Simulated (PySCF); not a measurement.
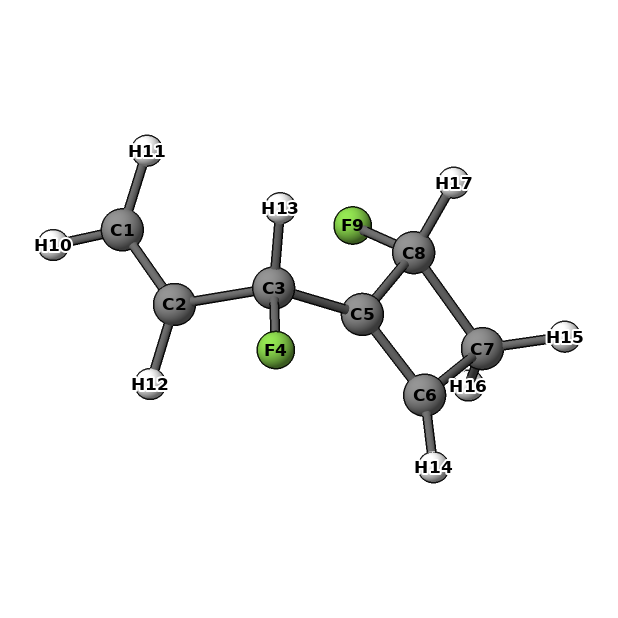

The questions are on isotropic NMR shieldings of the F atoms. Computed geometry: GFN2-xTB optimisation. No frequency run is at hand to confirm it as a minimum. Level of theory: GIAO PBE0/pcSseg-1 NMR shielding, non-relativistic, gas phase (PySCF 2.14.0).

List the isotropic NMR shieldings of the F atoms.

```
atom  σ (ppm)
  F4    386.2
  F9    374.6
```

The PBE0/pcSseg-1 NMR shielding run behind this (17 atoms in its input) took 60 s (wall time) on one thread of Arm Neoverse N1, with a peak memory of 0.85 GiB. The host was shared, so the time is rough.
